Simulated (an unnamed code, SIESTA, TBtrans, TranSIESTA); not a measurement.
# two Rh(111) faces with their outer planes 3.3 Å apart: electron transport

Which level of theory is enough for the transmission of two Rh(111) faces with their outer planes 3.3 Å apart? The current runs along the third cell vector; the first and last atoms are layers of the leads.

Calculated with SIESTA 5.4.2, TranSIESTA 5.4.2, TBtrans 5.4.2 and the unnamed code; PBE, numerical atomic orbitals (DZP), PseudoDojo norm-conserving files converted to PSML; other levels are named step by step, in the first sound run; inputs show where later runs differ.

## 1. The starting structure

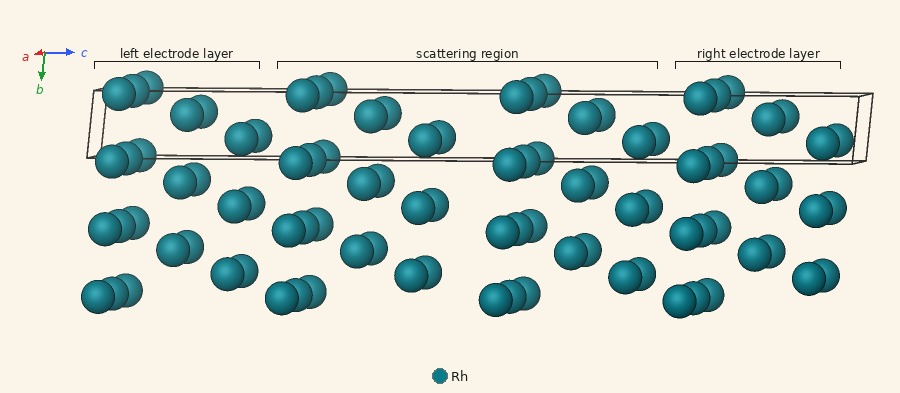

The cell as given, from the side, with the c axis across the page (rhodium blue). 2×3×1 cells are drawn. Some periodic images of atoms are drawn too.

The cell holds 12 atoms: 12 Rh. Cell: a = 2.708 Å, b = 2.708 Å, c = 27.624 Å, α = 90.0°, β = 90.0°, γ = 60.0°. Regions: left electrode layer, 3 atoms (3 Rh); scattering region, 6 atoms (6 Rh); right electrode layer, 3 atoms (3 Rh). The structure's axis is c.

Structure file:

```xyz
12
Lattice="2.7082 0.0000 0.0000 1.3541 2.3454 0.0000 0.0000 0.0000 27.6238" Properties=species:S:1:pos:R:3 pbc="T T T"
Rh    0.0000    0.0000    1.1056
Rh    1.3541    0.7818    3.3169
Rh    2.7082    1.5636    5.5281
Rh    0.0000    0.0000    7.7394
Rh    1.3541    0.7818    9.9506
Rh    2.7082    1.5636   12.1619
Rh    0.0000    0.0000   15.4619
Rh    1.3541    0.7818   17.6731
Rh    2.7082    1.5636   19.8844
Rh    0.0000    0.0000   22.0956
Rh    1.3541    0.7818   24.3069
Rh    2.7082    1.5636   26.5181
```

## 2. One principal layer of the lead

First the electrode alone: a periodic run of one principal layer, saved for the self-energies. Its Fermi level is the reference for all that follows.

File ELEC.fdf:

```
SystemLabel ELEC
NumberOfAtoms 3
NumberOfSpecies 1
%block ChemicalSpeciesLabel
  1 45 Rh
%endblock ChemicalSpeciesLabel
LatticeConstant 1.0 Ang
%block LatticeVectors
  2.708219 0.000000 0.000000
  1.354109 2.345386 0.000000
  0.000000 0.000000 6.633755
%endblock LatticeVectors
AtomicCoordinatesFormat Ang
%block AtomicCoordinatesAndAtomicSpecies
  0.000000 0.000000 1.105626 1
  1.354109 0.781795 3.316877 1
  2.708219 1.563591 5.528129 1
%endblock AtomicCoordinatesAndAtomicSpecies
XC.Functional GGA
XC.Authors PBE
PAO.BasisSize DZP
PAO.EnergyShift 0.01 Ry
PAO.SplitNorm 0.15
Mesh.Cutoff 300 Ry
ElectronicTemperature 300 K
Spin non-polarized
MaxSCFIterations 200
SCF.MustConverge true
SCF.DM.Tolerance 0.0001
SCF.H.Tolerance 0.001 eV
SCF.Mixer.Method Pulay
SCF.Mixer.Weight 0.05
SCF.Mixer.History 10
WriteMullikenPop 1
%block kgrid.MonkhorstPack
  10 0 0 0.0
  0 10 0 0.0
  0 0 14 0.0
%endblock kgrid.MonkhorstPack
Diag.ParallelOverK true
TS.HS.Save true
```

Launch:

```bash
> OMP_NUM_THREADS=1 mpirun -n 4 siesta ELEC.fdf > dzp.lead.out
```

What it wrote:

```text
[set-up: chosen lines alone; mixer, timer, moment and ruler lines and repeats of a warning are left out throughout]
                           *  WELCOME TO SIESTA  *
reinit: Reading from file ELEC.fdf
reinit: System Label: ELEC
Semicore shell(s) with  8 electrons included in the valence for Rh
%block PAO.Basis                 # Define Basis set
# WARNING: This information might be incomplete!
Rh                    5                    # Species label, number of l-shells
 n=4   0   1                         # n, l, Nzeta
   2.635
   1.000
 n=5   0   2                         # n, l, Nzeta
   7.297      5.403
   1.000      1.000
 n=4   1   1                         # n, l, Nzeta
   2.985
   1.000
 n=5   1   1                         # n, l, Nzeta
   7.297
   1.000
 n=4   2   2                         # n, l, Nzeta
   4.772      3.173
   1.000      1.000
%endblock PAO.Basis
siesta: System type = bulk
initatomlists: Number of atoms, orbitals, and projectors:      3    57    54
redata: Spin configuration                          = none
redata: Mesh Cutoff                                 =   300.0000 Ry
redata: Max. number of SCF Iter                     =      200
Total number of electrons:    51.000000
siesta: k-grid: Number of k-points = 760
Attempting to read DM from file... Failed...
InitMesh: MESH = 30 x 30 x 72 = 64800
InitMesh: Mesh cutoff (required, used) =   300.000   325.573 Ry
[...]
iscf     Eharris(eV)        E_KS(eV)     FreeEng(eV)     dDmax    Ef(eV) dHmax(eV)
   scf:    1    -9536.334868    -9563.842358    -9563.849145  0.559254 -0.648019  9.566516
   scf:    2    -9567.253919    -9565.577622    -9565.584989  0.073238 -0.929451  8.491015
   scf:    3    -9574.593827    -9571.984480    -9571.993461  0.518503 -3.214007  0.125764
   scf:    4    -9571.987382    -9571.987808    -9571.996685  0.014478 -3.147985  0.137288
   scf:    5    -9571.989021    -9571.988486    -9571.997355  0.004695 -3.218385  0.022089
   scf:    6    -9571.988546    -9571.988521    -9571.997395  0.000928 -3.219198  0.011329
   scf:    7    -9571.988512    -9571.988518    -9571.997402  0.000516 -3.223856  0.000769
   scf:    8    -9571.988502    -9571.988511    -9571.997399  0.000321 -3.226416  0.005900
   scf:    9    -9571.988524    -9571.988518    -9571.997402  0.000343 -3.224550  0.000084
mix: Pulay -- inversion failed, > SVD [rank/size] 3 / 8
   scf:   10    -9571.988518    -9571.988518    -9571.997402  0.000008 -3.224629  0.000134
SCF Convergence by DM+H criterion
max |DM_out - DM_in|         :     0.0000082679
max |H_out - H_in|      (eV) :     0.0001337025
SCF cycle converged after 10 iterations
[...]
siesta: E_KS(eV) =            -9571.9885
[...]
Max    0.000007    constrained
[...]
siesta: Final energy (eV):
siesta:  Band Struct. =   -1559.755753
siesta:       Kinetic =    3160.759350
siesta:       Hartree =    1565.906330
siesta:         Edftu =       0.000000
siesta:       Eso     =       0.000000
siesta:    Ext. field =       0.000000
siesta:         Exch. =   -1450.779337
siesta:         Corr. =     -92.294585
siesta:     Bulk bias =       0.000000
siesta:   Exch.-corr. =   -1543.073922
siesta:  Ion-electron =   -6573.194441
siesta:       Ion-ion =   -6182.385835
siesta:       Ekinion =       0.000000
siesta: D3 dispersion =       0.000000
siesta:         Total =   -9571.988518
siesta:         Fermi =      -3.224629
[...]
WARNING: BASIS_ENTHALPY and BASIS_HARRIS_ENTHALPY files are deprecated. They will be removed in future releases.
[...]
Mulliken Atomic Populations:
Atom #   charge [q] valence [e]  Species
     1     0.000000   17.000000  Rh
     2     0.000000   17.000000  Rh
     3    -0.000000   17.000000  Rh
--------------------
 Total     0.000000
[...]
Job completed
Job completed
```

Elapsed: 14 s, on 4 MPI ranks of Intel Xeon Platinum 8559C (Emerald Rapids), shared host; peak memory 0.71 GiB.

This step gave:

* free energy: -9571.9974 eV
* Fermi energy: -3.225 eV
* orbitals: 57
* largest coupling past the next principal layer: 0 eV

SIESTA lists orbital radii in bohr. The longest on the lead's atoms, 7.30 bohr, is 3.86 Å, so two such orbitals overlap up to 7.72 Å; the nearest atoms of layers two apart are 8.98 Å apart. The projectors of the pseudopotentials let the Hamiltonian reach a little farther than the overlap.

A principal layer may touch only the next one. The stored Hamiltonian has no element past the next layer.

## 3. The junction at zero bias

This step: PBE, numerical atomic orbitals (DZP), PseudoDojo norm-conserving files converted to PSML; open system by non-equilibrium Green functions (TranSIESTA 5.4.2).

The scattering region is made self-consistent with the leads attached; the density comes from a contour in the complex plane, and the charge is free to flow in or out.

File DEV.fdf:

```
SystemLabel DEV
NumberOfAtoms 12
NumberOfSpecies 1
%block ChemicalSpeciesLabel
  1 45 Rh
%endblock ChemicalSpeciesLabel
LatticeConstant 1.0 Ang
%block LatticeVectors
  2.708219 0.000000 0.000000
  1.354109 2.345386 0.000000
  0.000000 0.000000 27.623767
%endblock LatticeVectors
AtomicCoordinatesFormat Ang
%block AtomicCoordinatesAndAtomicSpecies
  0.000000 0.000000 1.105626 1
  1.354109 0.781795 3.316877 1
  2.708219 1.563591 5.528129 1
  0.000000 0.000000 7.739380 1
  1.354109 0.781795 9.950632 1
  2.708219 1.563591 12.161883 1
  0.000000 0.000000 15.461883 1
  1.354109 0.781795 17.673135 1
  2.708219 1.563591 19.884386 1
  0.000000 0.000000 22.095638 1
  1.354109 0.781795 24.306890 1
  2.708219 1.563591 26.518141 1
%endblock AtomicCoordinatesAndAtomicSpecies
XC.Functional GGA
XC.Authors PBE
PAO.BasisSize DZP
PAO.EnergyShift 0.01 Ry
PAO.SplitNorm 0.15
Mesh.Cutoff 300 Ry
ElectronicTemperature 300 K
Spin non-polarized
MaxSCFIterations 200
SCF.MustConverge true
SCF.DM.Tolerance 0.002
SCF.H.Tolerance 0.03 eV
TS.SCF.DM.Tolerance 0.0001
TS.SCF.H.Tolerance 2.205e-04 Ry
SCF.Mixer.Method Pulay
SCF.Mixer.Weight 0.05
SCF.Mixer.History 10
WriteMullikenPop 1
%block kgrid.MonkhorstPack
  10 0 0 0.0
  0 10 0 0.0
  0 0 2 0.0
%endblock kgrid.MonkhorstPack
%block TS.Elecs
  Left
  Right
%endblock TS.Elecs
%block TS.Elec.Left
  HS ELEC.TSHS
  chemical-potential Left
  semi-inf-direction -A3
  electrode-position 1
  bulk true
  Eta 0.0001 eV
  Out-of-core true
  tbt.Out-of-core false
%endblock TS.Elec.Left
%block TS.Elec.Right
  HS ELEC.TSHS
  chemical-potential Right
  semi-inf-direction +A3
  electrode-position end -1
  bulk true
  Eta 0.0001 eV
  Out-of-core true
  tbt.Out-of-core false
%endblock TS.Elec.Right
%block TS.ChemPots
  Left
  Right
%endblock TS.ChemPots
%block TS.ChemPot.Left
  mu V/2
  contour.eq
    begin
      C-Left
      T-Left
    end
%endblock TS.ChemPot.Left
%block TS.Contour.C-Left
  part circle
  from -100.0 eV + V/2 to -10 kT + V/2
  points 40
  method g-legendre
%endblock TS.Contour.C-Left
%block TS.Contour.T-Left
  part tail
  from prev to inf
  points 10
  method g-fermi
%endblock TS.Contour.T-Left
%block TS.ChemPot.Right
  mu -V/2
  contour.eq
    begin
      C-Right
      T-Right
    end
%endblock TS.ChemPot.Right
%block TS.Contour.C-Right
  part circle
  from -100.0 eV - V/2 to -10 kT - V/2
  points 40
  method g-legendre
%endblock TS.Contour.C-Right
%block TS.Contour.T-Right
  part tail
  from prev to inf
  points 10
  method g-fermi
%endblock TS.Contour.T-Right
TS.Elecs.Neglect.Principal true
TS.Contours.Eq.Pole 2.5 eV
%block TS.Contours.nEq
  neq
%endblock TS.Contours.nEq
%block TS.Contour.nEq.neq
  part line
  from -|V|/2 - 5 kT to |V|/2 + 5 kT
  delta 0.02 eV
  method mid-rule
%endblock TS.Contour.nEq.neq
Diag.ParallelOverK true
SaveElectrostaticPotential true
DM.UseSaveDM true
SolutionMethod transiesta
TS.Voltage 0 eV
TS.SCF.dQ.Converge false
TS.Contours.nEq.Eta 0.005 eV
```

Launch:

```bash
> OMP_NUM_THREADS=1 mpirun -n 4 siesta DEV.fdf > dzp.scf0.out
```

What it wrote:

```text
[set-up: chosen lines alone; mixer, timer, moment and ruler lines and repeats of a warning are left out throughout]
                           *  WELCOME TO SIESTA  *
reinit: Reading from file DEV.fdf
reinit: System Label: DEV
Semicore shell(s) with  8 electrons included in the valence for Rh
# WARNING: This information might be incomplete!
siesta: System type = bulk
initatomlists: Number of atoms, orbitals, and projectors:     12   228   216
redata: Spin configuration                          = none
redata: Mesh Cutoff                                 =   300.0000 Ry
redata: Max. number of SCF Iter                     =      200
Total number of electrons:   204.000000
siesta: k-grid: Number of k-points = 116
Electrode: Left has very few k-points in the semi-infinite direction, at least 20 is recommended.
ts: Voltage                                         =    0.0000 Volts
ts: Electronic temperature                          =  300.000000 K
ts: Solution method                                 =    BTD
ts:           >> Electrodes <<
ts: >> Left
ts:   Semi-infinite direction for electrode         = negative wrt. E3
ts:   Chemical shift                                =    0.000000 eV
ts:   Electronic temperature                        =  300.000000 K
ts:   Bulk H, S in electrode region                 =    T
ts: >> Right
ts:   Semi-infinite direction for electrode         = positive wrt. E3
ts:   Chemical shift                                =    0.000000 eV
ts:   Electronic temperature                        =  300.000000 K
ts:   Bulk H, S in electrode region                 =    T
ts:            >> Residual contour <<
ts:    Number of poles                              =   16
ts:          >> Equilibrium contour <<
 Left principal cell is perfect!
 Right principal cell is perfect!
Attempting to read DM, EDM from TSDE file... Failed...
Attempting to read DM from file... Failed...
transiesta: Initialization run using siesta
InitMesh: MESH = 30 x 30 x 288 = 259200
InitMesh: Mesh cutoff (required, used) =   300.000   300.415 Ry
[...]
iscf     Eharris(eV)        E_KS(eV)     FreeEng(eV)     dDmax    Ef(eV) dHmax(eV)
   scf:    1   -38053.698220   -38222.954526   -38222.976618  0.574082 -0.754781 79.592039
   scf:    2   -25055.382373   -34069.047572   -34069.089101  1.252104  0.572804**********
   scf:    3   -39421.554829   -38075.267843   -38075.296226  0.713564 -0.911556233.834628
   scf:    4   -38289.250301   -38256.003728   -38256.030971  0.285627 -1.067726 49.723627
   scf:    5   -38254.441311   -38255.412626   -38255.441717  0.031182 -1.212586 57.819518
   scf:    6   -38285.759464   -38283.437202   -38283.474209  0.441266 -3.678012 21.153352
   scf:    7   -38283.000054   -38284.428302   -38284.465071  0.031403 -3.701347 11.491165
   scf:    8   -38205.884416   -38260.442732   -38260.478076  0.107032 -3.839233 91.720757
   scf:    9   -38121.869087   -38251.611182   -38251.649260  0.187229 -4.620655106.167156
   scf:   10   -38290.456517   -38273.728083   -38273.765262  0.035664 -4.497736 64.478511
   scf:   11   -38288.215872   -38286.563024   -38286.599850  0.052013 -4.311043  4.490985
   scf:   12   -38228.303589   -38267.960902   -38267.996619  0.065486 -4.146016 76.964536
   scf:   13   -38252.602858   -38281.543491   -38281.580712  0.089036 -4.417592 37.195085
   scf:   14   -38288.322570   -38286.352979   -38286.389316  0.023603 -4.378904 10.723372
   scf:   15   -38286.374740   -38286.363900   -38286.400235  0.000103 -4.378730 10.567101
   scf:   16   -38286.782775   -38286.730198   -38286.766461  0.007257 -4.361869  0.774271
   scf:   17   -38286.728618   -38286.731757   -38286.768026  0.001004 -4.362885  0.449496
   scf:   18   -38286.007102   -38286.482749   -38286.519100  0.007338 -4.380822  8.698076
   scf:   19   -38286.814766   -38286.697676   -38286.734093  0.003500 -4.390945  3.278054
   scf:   20   -38286.703130   -38286.729618   -38286.766081  0.003058 -4.398782  0.973016
   scf:   21   -38286.731959   -38286.732662   -38286.769126  0.000963 -4.398822  0.104191
   scf:   22   -38286.730322   -38286.731796   -38286.768266  0.000758 -4.399247  0.534016
   scf:   23   -38286.730940   -38286.732453   -38286.768935  0.000562 -4.400434  0.286484
   scf:   24   -38286.732664   -38286.732718   -38286.769198  0.000346 -4.400128  0.030479
[... further lines left out ...]
ts-q:   101.492    50.493     0.508    50.493     0.508  0.187E-03
ts-scf:   22   -45758.957233   -45758.868363   -45758.868363  0.002241 -4.400301  0.019447
ts-q:   101.494    50.493     0.508    50.493     0.509  0.325E-02
ts-scf:   23   -45759.012409   -45758.938763   -45758.938763  0.000981 -4.400301  0.048190
ts-q:   101.493    50.493     0.508    50.493     0.508  0.105E-02
ts-scf:   24   -45758.746676   -45758.843925   -45758.843925  0.001176 -4.400301  0.028347
ts-q:   101.495    50.493     0.507    50.493     0.507  0.203E-02
ts-scf:   25   -45758.893105   -45758.867993   -45758.867993  0.000947 -4.400301  0.019895
ts-q:   101.495    50.493     0.507    50.493     0.507  0.171E-02
ts-scf:   26   -45758.844319   -45758.856330   -45758.856330  0.000355 -4.400301  0.017753
ts-q:   101.495    50.493     0.507    50.493     0.507  0.153E-02
ts-scf:   27   -45758.772432   -45758.814479   -45758.814479  0.001531 -4.400301  0.009325
ts-q:   101.495    50.493     0.507    50.493     0.507  0.173E-02
ts-scf:   28   -45758.885405   -45758.849834   -45758.849834  0.000702 -4.400301  0.013857
ts-q:   101.495    50.493     0.507    50.493     0.507  0.103E-02
ts-scf:   29   -45758.807088   -45758.828844   -45758.828844  0.000294 -4.400301  0.005740
ts-q:   101.495    50.493     0.507    50.493     0.507  0.858E-03
ts-scf:   30   -45758.808369   -45758.818699   -45758.818699  0.000494 -4.400301  0.006141
ts-q:   101.495    50.493     0.507    50.493     0.507  0.115E-02
ts-scf:   31   -45758.837961   -45758.828171   -45758.828171  0.000220 -4.400301  0.004253
ts-q:   101.495    50.493     0.507    50.493     0.507  0.127E-02
ts-scf:   32   -45758.862110   -45758.845075   -45758.845075  0.000446 -4.400301  0.004902
ts-q:   101.495    50.493     0.507    50.493     0.507  0.105E-02
ts-scf:   33   -45758.831215   -45758.838269   -45758.838269  0.000099 -4.400301  0.001035
SCF Convergence by DM+H criterion
max |DM_out - DM_in|         :     0.0000985897
max |H_out - H_in|      (eV) :     0.0010348445
     Q(TS) - Q(dev)          :     0.0010462166
SCF cycle converged after 33 iterations
[...]
siesta: E_KS(eV) =           -38286.7566
[...]
Max    0.516816    constrained
[...]
Max    0.516816    constrained
[...]
transiesta: Charge distribution, target =    204.00000
Total charge                  [Q]  :    204.00105
Device                        [D]  :    101.49483
Left                          [E1] :    50.49299
Left                 / device [C1] :     0.50688
Right                         [E2] :    50.49299
Right                / device [C2] :     0.50684
Other                         [O]  :      0.50652
Excess charge                [dQ]  :  1.04622E-03
[...]
siesta: Final energy (eV):
siesta:  Band Struct. =   -6463.906925
siesta:       Kinetic =   12642.347368
siesta:       Hartree =    8323.308889
siesta:         Edftu =       0.000000
siesta:       Eso     =       0.000000
siesta:    Ext. field =       0.000000
siesta:         Exch. =   -5801.417011
siesta:         Corr. =    -368.397003
siesta:     Bulk bias =       0.000000
siesta:   Exch.-corr. =   -6169.814014
siesta:  Ion-electron =  -30639.735158
siesta:       Ion-ion =  -22442.863718
siesta:       Ekinion =       0.000000
siesta: D3 dispersion =       0.000000
siesta:         Total =  -38286.756632
ts:         E-dN  =       0.000000
ts:     Band Stru =   -3232.932623
ts:       Kinetic =    6326.395348
ts:      Ion-elec =  -31795.864775
ts:         Total =  -45758.838269
siesta:         Fermi =      -4.400301
siesta: Atomic forces (eV/Ang):
siesta:      1    0.000007    0.000004    0.013627
siesta:      2   -0.000005   -0.000002   -0.037518
siesta:      3   -0.000007   -0.000004    0.051150
siesta:      4    0.000005    0.000002    0.054608
siesta:      5    0.000015    0.000009    0.299811
siesta:      6   -0.000046   -0.000027    0.516816
siesta:      7    0.000044    0.000026   -0.516664
siesta:      8   -0.000013   -0.000007   -0.299838
siesta:      9   -0.000005   -0.000004   -0.054622
siesta:     10    0.000006    0.000004   -0.051162
siesta:     11    0.000006    0.000004    0.037587
siesta:     12   -0.000009   -0.000005   -0.013800
siesta: ----------------------------------------
siesta:    Tot   -0.000000   -0.000000   -0.000004
[...]
WARNING: BASIS_ENTHALPY and BASIS_HARRIS_ENTHALPY files are deprecated. They will be removed in future releases.
[...]
Mulliken Atomic Populations:
Atom #   charge [q] valence [e]  Species
     1     0.000106   16.999894  Rh
     2     0.000201   16.999799  Rh
     3     0.000004   16.999996  Rh
     4     0.001744   16.998256  Rh
     5    -0.021385   17.021385  Rh
     6     0.018789   16.981211  Rh
     7     0.018803   16.981197  Rh
     8    -0.021389   17.021389  Rh
     9     0.001751   16.998249  Rh
    10     0.000003   16.999997  Rh
    11     0.000211   16.999789  Rh
    12     0.000115   16.999885  Rh
--------------------
 Total    -0.001046
[...]
Job completed
Job completed
```

Run time: 3.6 min. Hardware: 4 MPI ranks; peak memory 0.92 GiB.

This step gave:

* orbitals: 228
* excess charge of the open region: 0.00105 e

The potential energy less E_F, planar mean oscillates, so the rows of the table below give means over windows of 2.21 Å about each position, cut where the curve ends. Its maxima inside the range that stand out by 2 % of the span (Å: eV): 2.2: -0.583, 4.4: -0.579, 6.6: -0.586, 8.8: -0.614, 11.0: -0.484, 13.8: 4.33, 16.6: -0.485, 18.8: -0.615, 21.0: -0.587, 23.2: -0.581, 25.4: -0.584. Its minima: 1.2: -39.3, 3.4: -39.4, 5.6: -39.5, 7.8: -39.5, 10.0: -39.6, 12.2: -39.3, 15.4: -39.3, 17.6: -39.6, 19.9: -39.5, 22.1: -39.5, 24.3: -39.4, 26.5: -39.3.

Electrostatic, planar mean. The potential energy less E_F, planar mean by z; means over each step:

| z (Å) | potential energy less E_F, planar mean (eV) |
| --- | --- |
| 1.10 | -15.9 |
| 3.31 | -15.9 |
| 5.53 | -15.9 |
| 7.73 | -15.9 |
| 9.95 | -16.0 |
| 12.16 | -15.4 |
| 14.37 | -5.90 |
| 16.57 | -15.8 |
| 18.79 | -16.0 |
| 21.00 | -15.9 |
| 23.21 | -15.9 |
| 25.41 | -15.9 |

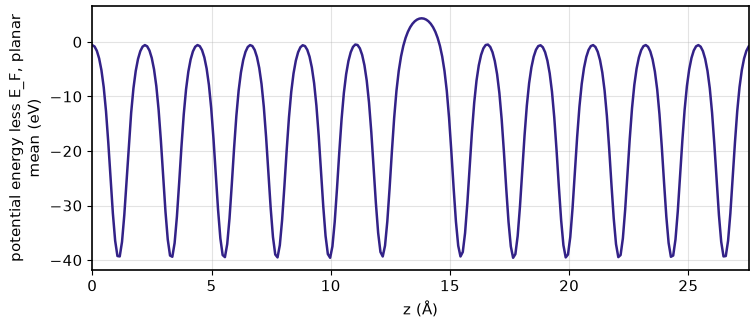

Potential energy less E_F, planar mean, plotted against z.

The open region is not held to a fixed charge; it ends 0.0010 electron over neutrality, which is small.

(Continued in part 2 of 4.)

[Logs are printed without paths, hosts, clocks, repeated set-up lines and the standing remarks that a program may print on its own settings, such as how far it seeks lower states.]

[Hosts, paths, dates, database ids (printed as entryN), source tags and the programs' standing remarks are cut or masked in the printed files.]

[The hand estimate by Mott's formula is printed only where it lies within 25 % of the full integral.]
